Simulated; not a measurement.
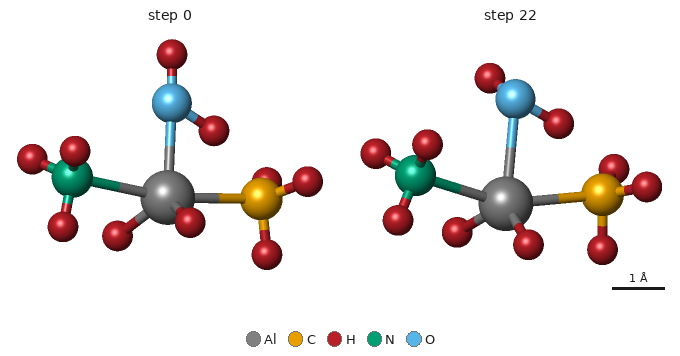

The structure of CH10AlNO before (left) and after (right) a constrained relaxation, at one scale.

Style: ball-and-stick. Shown at a tilt.

The reaction that was planned forms Al1–N6, H5–O8, C2–H7 and breaks Al1–C2, H5–N6, H7–O8 (atoms numbered from 1 in input order).

The calculation used RKS PBE0-D4/def2-SVP.

Input file:
```yaml
crystal:
  periodic: [false, false, false]
  atoms:
    - {symbol: Al, position_ang: [-0.293500, 0.061100, -0.279200]}
    - {symbol: C, position_ang: [1.064600, -1.031500, -1.477400]}
    - {symbol: H, position_ang: [-1.511100, -0.932000, -0.172600]}
    - {symbol: H, position_ang: [-0.314600, 1.476900, -0.969200]}
    - {symbol: H, position_ang: [-1.085800, 2.027700, 1.551600]}
    - {symbol: N, position_ang: [-1.448500, 1.136100, 1.230400]}
    - {symbol: H, position_ang: [1.262600, -0.577500, 0.112800]}
    - {symbol: O, position_ang: [0.994900, -0.131300, 1.054300]}
    - {symbol: H, position_ang: [0.498700, -0.962700, -2.414000]}
    - {symbol: H, position_ang: [2.069000, -0.674300, -1.745000]}
    - {symbol: H, position_ang: [1.159200, -2.112500, -1.301000]}
    - {symbol: H, position_ang: [-2.233600, 1.321500, 0.616500]}
    - {symbol: H, position_ang: [-1.791900, 0.607600, 2.025800]}
    - {symbol: H, position_ang: [1.630000, -0.209100, 1.767100]}
basis:
  gaussian: {orbitals: def2-SVP}
hamiltonian: {xc: pbe0, dispersion: d4}
relax: {f_tol: 0.04, max_steps: 150, escape_saddle: false, constraints: [{distance: [0, 5]}, {distance: [4, 7]}, {distance: [1, 6]}, {distance: [0, 1]}, {distance: [4, 5]}, {distance: [6, 7]}]}
```

Launched with:
```bash
dft run in.yaml --threads 8 --pin off --events-out ev --progress --plain --max-ram 19148MiB
```

What changed between the two?

The largest move after the best rigid fit is that of H14, 0.82 Å. Largest moves by element: H 0.82 Å, O 0.13 Å, Al 0.13 Å, C 0.13 Å, N 0.10 Å. Some distances before and after: Al1–O8 1.864 → 2.061 Å, Al1–H3 1.575 → 1.613 Å, Al1–H4 1.575 → 1.613 Å, O8–H14 0.958 → 0.966 Å. Among the angles between lasting bonds that change: Al1–O8–H14 177.4° → 115.2°, C2–Al1–N6 170.2° → 159.4°, H7–O8–H14 116.9° → 106.5°. Over 20 accepted moves (22 points after the start) the energy falls by 48.4 kJ/mol. Largest force component left free by the constraints: 1.4 eV/Å at the start, 0.0023 eV/Å at the end. The line search rejected the trial steps at points 5, 11 of the run, counted from 0. The forces were under the threshold at step 13 (counted from 0), but the run went on from there.

Cost: the PBE0-D4/def2-SVP run behind this (14 atoms in its input) took 26 s of wall time on 8 threads of Arm Neoverse V1. The host was shared, and the program was a development build.
